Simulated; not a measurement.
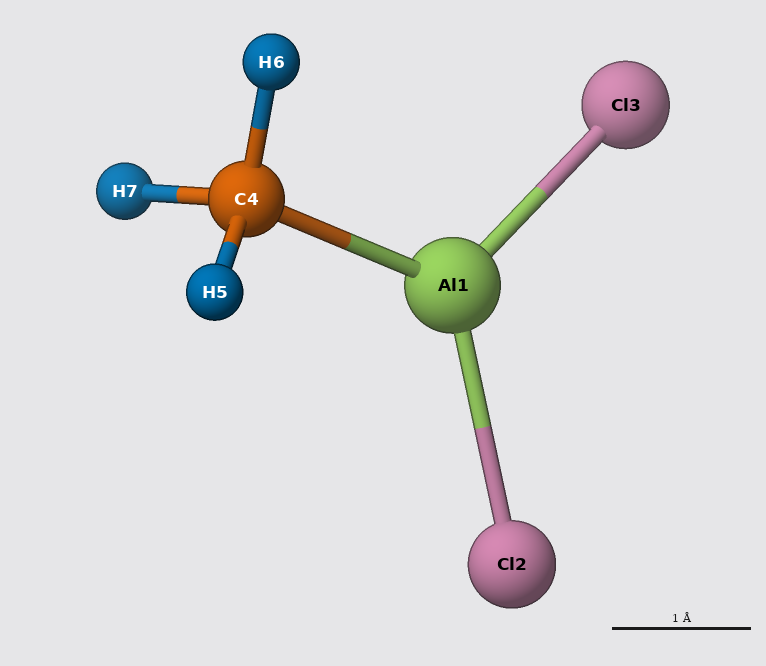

Numbered structure. The geometry was computed by an optimisation with PBE0-D4/def2-TZVP.

Describe the coordination of atom 4.

Answer. C4 has 4 neighbours (Al1 at 1.93, H5 at 1.09, H6 at 1.09, H7 at 1.09 Å); the arrangement is tetrahedral.

Describe the coordination of atom 1.

Answer. Al1 has 3 neighbours (Cl2 at 2.09, Cl3 at 2.09, C4 at 1.93 Å); the arrangement is trigonal planar.

Run time: a run of the PBE0-D4/def2-TZVP relaxation behind this (7 atoms in its input) took 12 s of wall time on 4 threads of Arm Neoverse V1. The host was shared, so the time is rough. The program was a development build.
